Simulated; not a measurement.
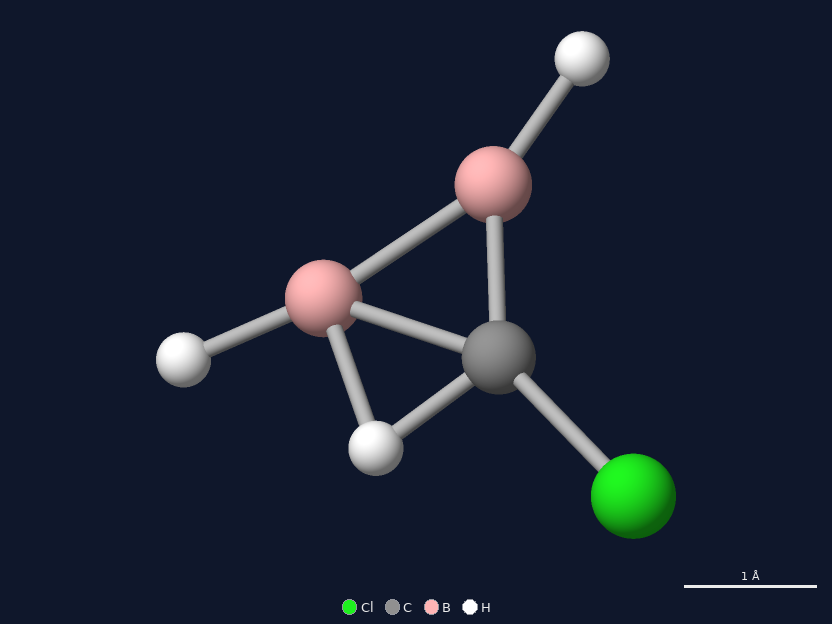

Ball-and-stick drawing of a structure. Every bond is drawn as one stick, whatever its order.

Computed geometry: PBE0-D4/def2-TZVP optimisation. No frequency run is at hand to confirm it as a minimum.

What does the picture show?

Formula CH3B2Cl. The point group is Cs. All atoms lie on one plane.

The parts below concern this one geometry. Atoms keep their numbers from picture to picture.

Dipole moment

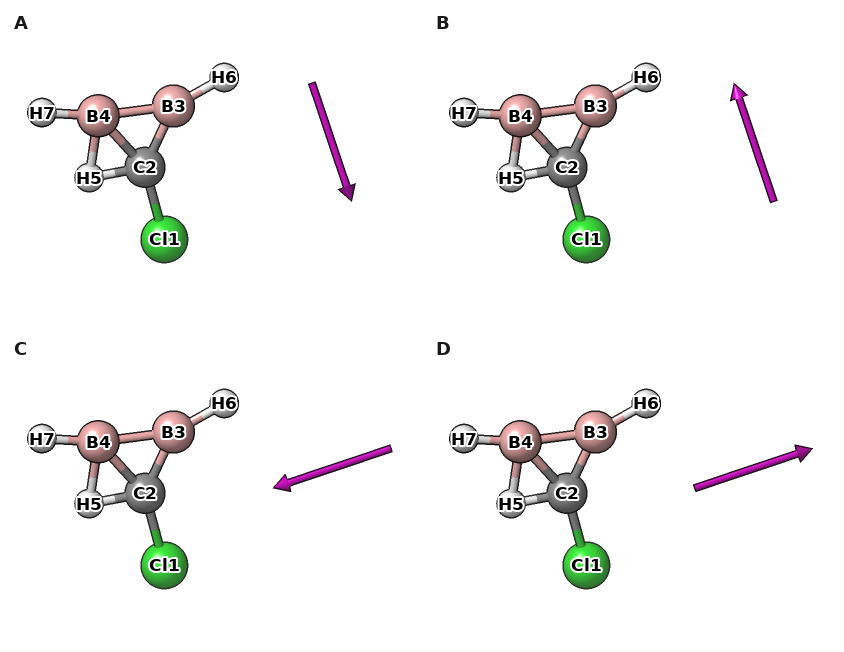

The same molecule four times, each with an arrow. No frequency run is at hand to confirm it as a minimum. Method: RKS PBE0-D4/def2-TZVP.

Which arrow points along the dipole moment, from the negative to the positive end?

Answer. C. The dipole moment is 1.40 D; it points from the side of H6 to the side of H7 (the outermost atoms at the two ends).

Electronic properties

No frequency run is at hand to confirm it as a minimum. Level of theory: RKS PBE-D4/def2-TZVPP.

Estimate the dispersion correction.

Answer. −12.2 kJ/mol.

Charges

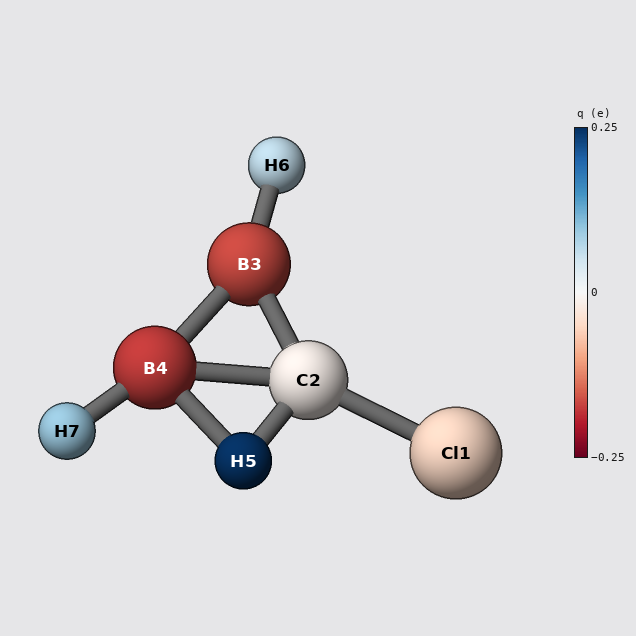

Atoms are coloured by their Mulliken charges. No frequency run is at hand to confirm it as a minimum. Properties computed with RKS PBE0-D4/def2-TZVP.

Which atom carries the highest charge (most positive or least negative)?

Answer. H5 (0.25 e).

And the lowest?

Answer. B4 (−0.17 e).

List the Mulliken charges.

| atom | value (e) |
| --- | --- |
| Cl1 | −0.05 |
| C2 | −0.01 |
| B3 | −0.16 |
| B4 | −0.17 |
| H5 | 0.25 |
| H6 | 0.06 |
| H7 | 0.09 |

Mulliken values depend strongly on the basis set and can even reverse the polarity of a bond.

Wall time of the runs with 7 atoms in the input: PBE-D4/def2-TZVPP, 1.4 s; PBE0-D4/def2-TZVP, 21 s. They ran on 2 threads of Arm Neoverse V2. Launch command: `dft run in.yaml --threads 2 --pin off --events-out ev --progress --plain --max-ram 4352MiB`. This isn't a like-for-like benchmark. The hosts were shared, and the program was a development build.
